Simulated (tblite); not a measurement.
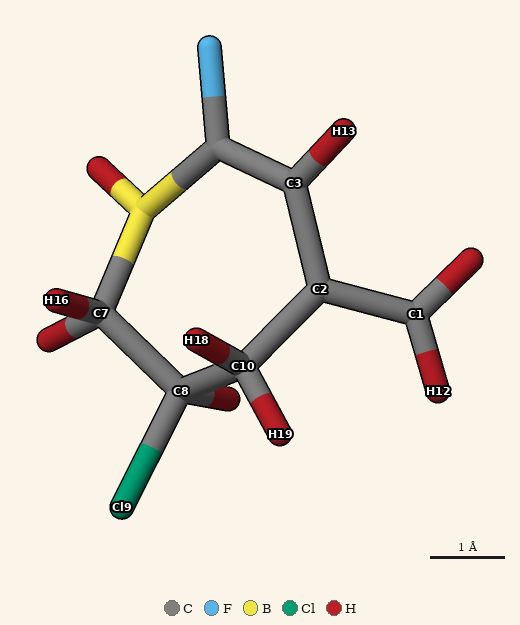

Figure 1. The input geometry (stick view, seen at a tilt; atoms are numbered from 1 in the order of the input). Bond lengths as drawn: B–C 1.57 to 1.59 Å, B–H 1.18 Å, C–C 1.35 to 1.53 Å, C–Cl 1.79 Å, C–F 1.35 Å and C–H 1.07 to 1.13 Å.

Geometry relaxation, with input and output: C7H9BClF (part 1 of 4)

The run: geometry relaxation of C7H9BClF. Method and program: GFN2-xTB geometry optimisation, gas phase (tblite 0.8.0).

It belongs to a series of runs on one base structure; here: BH inserted into a C-C bond.

Input file:
```
{"job": {"kind": "relax", "xc": "GFN2-xTB", "basis": "xTB"}, "charge": 0, "multiplicity": 1}
C      1.760900    -1.788500    -0.430900
C      0.985300    -0.855800     0.151700
C      1.614300     0.427700     0.540800
C      1.065000     1.645100     0.308500
F      1.814500     2.730200     0.606000
B     -0.328000     1.897200    -0.375800
C     -1.612800     1.008400    -0.090500
C     -1.417800    -0.466700    -0.446700
Cl    -3.007500    -1.289100    -0.356500
C     -0.449800    -1.172000     0.508200
H      2.789100    -1.588500    -0.662000
H      1.345900    -2.755800    -0.703000
H      2.614700     0.404200     0.928300
H     -0.508100     2.977300    -0.816500
H     -2.449700     1.435200    -0.687400
H     -1.892700     1.107900     0.997000
H     -1.069900    -0.563500    -1.499100
H     -0.647900    -0.877200     1.555800
H     -0.615400    -2.266900     0.464900
```

The first line tells a small driver script what to run in tblite; the rest is the geometry in Å.

Run on 1 CPU thread, shared host.

Launch command:
```bash
OMP_NUM_THREADS=1 python <driver script> task.json out
```

What the program printed:
```
step      E/eV     max force
  0    -817.36045    1.462
  1    -817.44728    0.934
  2    -817.50525    0.681
  3    -817.53739    0.343
  4    -817.54740    0.227
  5    -817.55292    0.219
  6    -817.56011    0.242
  7    -817.56526    0.155
  8    -817.56816    0.140
  9    -817.57070    0.128
 10    -817.57346    0.137
 11    -817.57631    0.135
 12    -817.57912    0.130
 13    -817.58206    0.123
 14    -817.58559    0.156
 15    -817.58990    0.184
 16    -817.59486    0.191
 17    -817.60060    0.171
 18    -817.60746    0.169
 19    -817.61550    0.222
 20    -817.62405    0.222
 21    -817.63162    0.188
 22    -817.63735    0.155
 23    -817.64194    0.154
 24    -817.64642    0.153
 25    -817.65145    0.155
 26    -817.65692    0.160
 27    -817.66180    0.190
 28    -817.66498    0.189
 29    -817.66865    0.142
 30    -817.67222    0.145
 31    -817.67812    0.134
 32    -817.68096    0.162
 33    -817.68463    0.142
 34    -817.68755    0.112
 35    -817.69064    0.138
 36    -817.69295    0.174
 37    -817.69476    0.142
 38    -817.69668    0.106
 39    -817.69907    0.101
 40    -817.70106    0.091
 41    -817.70283    0.097
 42    -817.70464    0.108
 43    -817.70698    0.115
 44    -817.70985    0.133
 45    -817.71252    0.123
 46    -817.71432    0.098
 47    -817.71561    0.087
 48    -817.71696    0.085
 49    -817.71846    0.126
 50    -817.71995    0.114
 51    -817.72119    0.076
 52    -817.72220    0.059
 53    -817.72283    0.065
 54    -817.72374    0.063
 55    -817.72433    0.055
 56    -817.72481    0.055
 57    -817.72525    0.056
 58    -817.72581    0.059
 59    -817.72641    0.058
 60    -817.72699    0.056
 61    -817.72750    0.047
 62    -817.72797    0.054
 63    -817.72844    0.061
 64    -817.72893    0.062
 65    -817.72949    0.051
 66    -817.73010    0.058
 67    -817.73069    0.060
 68    -817.73115    0.048
 69    -817.73152    0.051
 70    -817.73189    0.055
 71    -817.73228    0.056
 72    -817.73263    0.050
 73    -817.73294    0.043
 74    -817.73331    0.043
 75    -817.73381    0.055
 76    -817.73436    0.060
 77    -817.73484    0.054
 78    -817.73519    0.055
 79    -817.73551    0.048
 80    -817.73588    0.046
 81    -817.73627    0.038
 82    -817.73659    0.035
 83    -817.73685    0.032
 84    -817.73709    0.033
 85    -817.73735    0.033
 86    -817.73759    0.031
 87    -817.73781    0.028
 88    -817.73801    0.039
 89    -817.73823    0.042
 90    -817.73849    0.036
 91    -817.73880    0.041
 92    -817.73913    0.034
 93    -817.73942    0.033
 94    -817.73966    0.035
 95    -817.73987    0.034
 96    -817.74004    0.036
 97    -817.74020    0.035
 98    -817.74032    0.029
 99    -817.74043    0.024
100    -817.74055    0.029
101    -817.74068    0.027
102    -817.74079    0.023
103    -817.74087    0.018
104    -817.74092    0.021
105    -817.74097    0.017
106    -817.74103    0.016
107    -817.74108    0.015
108    -817.74111    0.015
109    -817.74113    0.011
110    -817.74115    0.008
```

Trajectory as extended XYZ (Å, eV, eV/Å), 43 of the 111 frames kept, from step=0 to step=110:
```
19
Properties=species:S:1:pos:R:3:forces:R:3 step=0 energy=-817.36045
C     1.7609   -1.7885   -0.4309   -0.8000   0.3210   0.3600
C     0.9853   -0.8558    0.1517    0.8840  -0.4180   0.2680
C     1.6143    0.4277    0.5408   -0.8280   0.3400  -0.5270
C     1.0650    1.6451    0.3085   -0.7610  -1.1460  -0.4950
F     1.8145    2.7302    0.6060    0.1330   0.1090   0.0820
B    -0.3280    1.8972   -0.3758    0.2520   0.8080   1.0060
C    -1.6128    1.0084   -0.0905   -0.1450   0.2890  -0.1290
C    -1.4178   -0.4667   -0.4467    0.0670   0.2470   0.0350
Cl   -3.0075   -1.2891   -0.3565   -0.1180  -0.1330  -0.0570
C    -0.4498   -1.1720    0.5082    0.0560  -0.0830   0.1740
H     2.7891   -1.5885   -0.6620    0.0880  -0.0890  -0.0670
H     1.3459   -2.7558   -0.7030    0.2490   0.3230   0.0080
H     2.6147    0.4042    0.9283    0.3130  -0.2150   0.0680
H    -0.5081    2.9773   -0.8165    0.1430  -0.2400  -0.1310
H    -2.4497    1.4352   -0.6874    0.3110  -0.4820   0.4550
H    -1.8927    1.1079    0.9970    0.2020  -0.1430  -0.9890
H    -1.0699   -0.5635   -1.4991   -0.2340  -0.0430   0.5540
H    -0.6479   -0.8772    1.5558    0.0140   0.0590  -0.4600
H    -0.6154   -2.2669    0.4649    0.1760   0.4960  -0.1550
19
Properties=species:S:1:pos:R:3:forces:R:3 step=3 energy=-817.53739
C     1.7519   -1.7819   -0.4231    0.1650  -0.1580   0.0030
C     1.0033   -0.8675    0.1811   -0.1170   0.0590   0.0970
C     1.6003    0.4240    0.5225    0.0580  -0.0490   0.0360
C     1.0350    1.6188    0.2878    0.2160   0.0410   0.1990
F     1.8089    2.7140    0.6050   -0.1010  -0.2850  -0.0800
B    -0.3351    1.9402   -0.3182   -0.2970   0.0790   0.1520
C    -1.6017    1.0196   -0.1028    0.1460  -0.0620  -0.1480
C    -1.4129   -0.4529   -0.4353    0.0760  -0.0380   0.0670
Cl   -3.0124   -1.2961   -0.3596    0.0820   0.0370   0.0390
C    -0.4405   -1.1652    0.5090   -0.0030   0.1160  -0.0170
H     2.7834   -1.5965   -0.6642    0.0600  -0.0180  -0.0240
H     1.3568   -2.7419   -0.7037   -0.0010  -0.0240  -0.0340
H     2.6130    0.3939    0.9228   -0.1290  -0.0090  -0.1690
H    -0.4975    2.9709   -0.8263    0.0730   0.2600  -0.0880
H    -2.4419    1.4104   -0.6684   -0.1670  -0.0570  -0.1350
H    -1.8840    1.1002    0.9477   -0.0480  -0.0010   0.1310
H    -1.0826   -0.5670   -1.4707   -0.0230  -0.0520  -0.0040
H    -0.6487   -0.8703    1.5355   -0.0490   0.1380   0.1110
H    -0.6049   -2.2432    0.4534    0.0600   0.0240  -0.1350
19
Properties=species:S:1:pos:R:3:forces:R:3 step=5 energy=-817.55292
C     1.7555   -1.7841   -0.4190    0.0510  -0.1090   0.0300
C     1.0044   -0.8703    0.1881    0.0000   0.0030  -0.0570
C     1.6003    0.4195    0.5211   -0.1380   0.0540  -0.0010
C     1.0344    1.6162    0.2918   -0.1250  -0.1490   0.1010
F     1.8052    2.6998    0.6018    0.1310   0.0290   0.0120
B    -0.3470    1.9528   -0.3008    0.0310   0.0870  -0.0280
C    -1.5964    1.0194   -0.1101   -0.1960   0.0140   0.0530
C    -1.4087   -0.4521   -0.4313    0.0260  -0.0180  -0.0630
Cl   -3.0093   -1.2955   -0.3580    0.0740   0.0420   0.0670
C    -0.4390   -1.1594    0.5099    0.0010  -0.0210   0.0930
H     2.7854   -1.5988   -0.6656    0.0610  -0.0050   0.0020
H     1.3585   -2.7416   -0.7057    0.0000  -0.0340  -0.0190
H     2.6081    0.3915    0.9139    0.1000  -0.0080  -0.0950
H    -0.4920    2.9813   -0.8314    0.0520   0.1420   0.0380
H    -2.4475    1.4025   -0.6712   -0.0660  -0.0700  -0.1170
H    -1.8843    1.0986    0.9435   -0.0320   0.0030   0.0550
H    -1.0858   -0.5703   -1.4661    0.0330  -0.0600  -0.0780
H    -0.6512   -0.8626    1.5367   -0.0290   0.0840   0.0760
H    -0.6002   -2.2375    0.4450    0.0270   0.0150  -0.0700
19
Properties=species:S:1:pos:R:3:forces:R:3 step=8 energy=-817.56816
C     1.7634   -1.7943   -0.4104   -0.0160  -0.0080  -0.0250
C     1.0064   -0.8764    0.1877    0.0110  -0.0060   0.0410
C     1.5922    0.4142    0.5220   -0.0120   0.0280  -0.0320
C     1.0188    1.6099    0.3077   -0.0360   0.0450   0.0280
F     1.8151    2.6861    0.5998    0.0300  -0.0110   0.0250
B    -0.3582    1.9717   -0.2899    0.0020  -0.0290  -0.0440
C    -1.6091    1.0228   -0.1126    0.0160   0.0650  -0.0200
C    -1.4020   -0.4507   -0.4332    0.0050   0.0770  -0.0020
Cl   -2.9987   -1.2912   -0.3478   -0.0130  -0.0260   0.0500
C    -0.4370   -1.1550    0.5182    0.0150   0.0010  -0.0630
H     2.7930   -1.6026   -0.6658   -0.0330  -0.0350   0.0460
H     1.3604   -2.7467   -0.7095    0.0410  -0.0180   0.0220
H     2.6117    0.3893    0.8913    0.0180   0.0280  -0.1050
H    -0.4802    3.0065   -0.8286    0.0270  -0.0290   0.1340
H    -2.4616    1.3870   -0.6876   -0.0100  -0.0350  -0.0050
H    -1.8908    1.0975    0.9457   -0.0870   0.0020  -0.0690
H    -1.0836   -0.5803   -1.4707    0.0460   0.0030   0.0180
H    -0.6562   -0.8471    1.5450    0.0340  -0.0440  -0.0800
H    -0.5936   -2.2315    0.4314   -0.0380  -0.0070   0.0790
19
Properties=species:S:1:pos:R:3:forces:R:3 step=10 energy=-817.57346
C     1.7647   -1.7987   -0.4087   -0.0130   0.0420   0.0040
C     1.0085   -0.8795    0.1895   -0.0200   0.0240   0.0150
C     1.5877    0.4147    0.5196    0.0780  -0.0250  -0.0330
C     1.0094    1.6108    0.3164    0.1270   0.0500   0.0110
F     1.8223    2.6811    0.6015   -0.0770  -0.0510   0.0080
B    -0.3611    1.9759   -0.2902   -0.0130  -0.0550   0.0780
C    -1.6143    1.0292   -0.1147    0.0740  -0.0630  -0.0820
C    -1.3991   -0.4444   -0.4349    0.0080  -0.0410   0.0220
Cl   -2.9953   -1.2913   -0.3393    0.0100  -0.0010   0.0220
C    -0.4352   -1.1538    0.5167   -0.0160   0.0290  -0.0630
H     2.7937   -1.6069   -0.6618    0.0060  -0.0270   0.0350
H     1.3645   -2.7508   -0.7089    0.0140  -0.0390   0.0260
H     2.6154    0.3911    0.8734   -0.0620   0.0490  -0.1110
H    -0.4735    3.0143   -0.8155   -0.0030   0.0360   0.0660
H    -2.4679    1.3784   -0.6950   -0.0170   0.0340  -0.0130
H    -1.9011    1.0975    0.9413   -0.0850   0.0260  -0.0450
H    -1.0785   -0.5838   -1.4717    0.0060   0.0500   0.0460
H    -0.6552   -0.8448    1.5419    0.0310  -0.0330  -0.0410
H    -0.5947   -2.2300    0.4330   -0.0500  -0.0040   0.0570
19
Properties=species:S:1:pos:R:3:forces:R:3 step=13 energy=-817.58206
C     1.7650   -1.8031   -0.4053    0.0260  -0.0350   0.0210
C     1.0100   -0.8819    0.1916   -0.0130  -0.0060  -0.1070
C     1.5862    0.4138    0.5084    0.0210  -0.0210  -0.0550
C     1.0049    1.6124    0.3293    0.0050  -0.0670  -0.0680
F     1.8269    2.6714    0.6073   -0.0260   0.0760   0.0280
B    -0.3649    1.9794   -0.2780   -0.0010   0.0380   0.1080
C    -1.6183    1.0321   -0.1266   -0.0430  -0.0550   0.0120
C    -1.3952   -0.4406   -0.4361   -0.0450  -0.0880  -0.0080
Cl   -2.9883   -1.2919   -0.3224   -0.0050   0.0000  -0.0310
C    -0.4336   -1.1510    0.5098   -0.0070  -0.0350   0.0860
H     2.7962   -1.6178   -0.6495    0.0430   0.0050   0.0190
H     1.3735   -2.7609   -0.7029   -0.0210   0.0080   0.0490
H     2.6199    0.4006    0.8285    0.0940   0.0030  -0.0280
H    -0.4632    3.0308   -0.7820   -0.0460   0.0090   0.0510
H    -2.4774    1.3686   -0.7098    0.0840   0.0660  -0.0610
H    -1.9294    1.1014    0.9239   -0.0120   0.0270  -0.0360
H    -1.0696   -0.5827   -1.4688   -0.0380   0.0290  -0.0440
H    -0.6495   -0.8443    1.5326   -0.0070   0.0510   0.0940
H    -0.6032   -2.2271    0.4426   -0.0100  -0.0050  -0.0300
19
Properties=species:S:1:pos:R:3:forces:R:3 step=16 energy=-817.59486
C     1.7715   -1.8157   -0.3967    0.0300  -0.0650   0.0120
C     1.0091   -0.8856    0.1767    0.0630  -0.0180   0.0260
C     1.5941    0.4084    0.4796    0.0170   0.0660  -0.0720
C     1.0048    1.6075    0.3366   -0.1050   0.0040  -0.0090
F     1.8243    2.6681    0.6209    0.0020   0.0240  -0.0020
B    -0.3740    1.9878   -0.2388   -0.0460   0.0110  -0.0450
C    -1.6270    1.0266   -0.1443   -0.0140   0.1380   0.0850
C    -1.3972   -0.4492   -0.4379    0.0050   0.1440   0.0030
Cl   -2.9814   -1.2948   -0.3042   -0.1080  -0.0710  -0.0900
C    -0.4328   -1.1510    0.5119    0.0220   0.0210   0.0220
H     2.8077   -1.6338   -0.6266   -0.0040   0.0020  -0.0090
H     1.3827   -2.7770   -0.6831   -0.0180  -0.0250   0.0390
H     2.6416    0.4152    0.7523    0.0800  -0.1060   0.0050
H    -0.4591    3.0564   -0.7179   -0.1050  -0.0690   0.1120
H    -2.4733    1.3689   -0.7458    0.1570   0.0110  -0.1090
H    -1.9769    1.1127    0.8918    0.0140  -0.0280   0.0480
H    -1.0647   -0.5753   -1.4713   -0.0780  -0.0880  -0.0230
H    -0.6406   -0.8348    1.5354    0.0110   0.0570   0.0270
H    -0.6185   -2.2253    0.4540    0.0770  -0.0070  -0.0210
19
Properties=species:S:1:pos:R:3:forces:R:3 step=18 energy=-817.60746
C     1.7803   -1.8320   -0.3869   -0.0240   0.0160   0.0380
C     1.0130   -0.8896    0.1620    0.0580   0.0280   0.1440
C     1.6066    0.4076    0.4451    0.0360   0.0300  -0.0340
C     1.0002    1.6033    0.3398    0.0500   0.0660   0.0890
F     1.8181    2.6691    0.6336   -0.0440  -0.0830  -0.0580
B    -0.3859    1.9949   -0.2029    0.0060  -0.0820  -0.0740
C    -1.6352    1.0295   -0.1536    0.0470   0.0550   0.0230
C    -1.4001   -0.4488   -0.4385    0.0370   0.1180   0.0490
Cl   -2.9850   -1.3035   -0.2983   -0.0320  -0.0130  -0.1060
C    -0.4310   -1.1491    0.5170    0.0350   0.1190  -0.1150
H     2.8193   -1.6481   -0.6062   -0.0420  -0.0390  -0.0440
H     1.3883   -2.7947   -0.6594    0.0120  -0.0740   0.0310
H     2.6686    0.4194    0.6830   -0.1260  -0.1100  -0.0260
H    -0.4684    3.0741   -0.6484   -0.1420   0.0200   0.0890
H    -2.4521    1.3747   -0.7902    0.0830   0.0060  -0.0930
H    -2.0197    1.1218    0.8670   -0.0320  -0.0320   0.1080
H    -1.0696   -0.5744   -1.4758   -0.0920  -0.1080   0.0850
H    -0.6311   -0.8205    1.5426    0.0490   0.0040  -0.1240
H    -0.6262   -2.2244    0.4625    0.1220   0.0800   0.0170
19
Properties=species:S:1:pos:R:3:forces:R:3 step=21 energy=-817.63162
C     1.7912   -1.8611   -0.3628   -0.0480   0.0330   0.0490
C     1.0279   -0.8931    0.1513   -0.0550   0.0400  -0.0630
C     1.6294    0.4097    0.3766   -0.0710  -0.0650   0.1220
C     0.9959    1.5981    0.3531    0.1020  -0.0170   0.0150
F     1.8044    2.6654    0.6498    0.0830  -0.0010  -0.0570
B    -0.4026    1.9995   -0.1433    0.0570  -0.0270   0.0200
C    -1.6482    1.0404   -0.1660   -0.0070  -0.1320  -0.0320
C    -1.4040   -0.4365   -0.4339   -0.0330  -0.1470  -0.0090
Cl   -2.9935   -1.3191   -0.3040    0.1440   0.1190  -0.0250
C    -0.4212   -1.1309    0.5129    0.0240   0.0530  -0.0440
H     2.8331   -1.6819   -0.5752   -0.0510  -0.0790  -0.0680
H     1.4018   -2.8345   -0.6075    0.0290   0.0020   0.0820
H     2.7036    0.4114    0.5527   -0.1500   0.0000  -0.0060
H    -0.5089    3.1069   -0.5035   -0.1100   0.0460   0.0680
H    -2.3967    1.3869   -0.8821   -0.0250   0.0110   0.0790
H    -2.1032    1.1347    0.8288   -0.0410   0.0160  -0.0640
H    -1.0925   -0.5870   -1.4716    0.0040  -0.0110   0.0340
H    -0.6055   -0.7924    1.5371    0.0390   0.0390  -0.0820
H    -0.6211   -2.2073    0.4800    0.1080   0.1170  -0.0200
```

Timing: the GFN2-xTB geometry optimisation behind this (19 atoms in its input) took 1.8 s of wall time on one thread of Arm Neoverse N1, with a peak memory of 0.18 GiB. The machine was shared, so the time is rough.
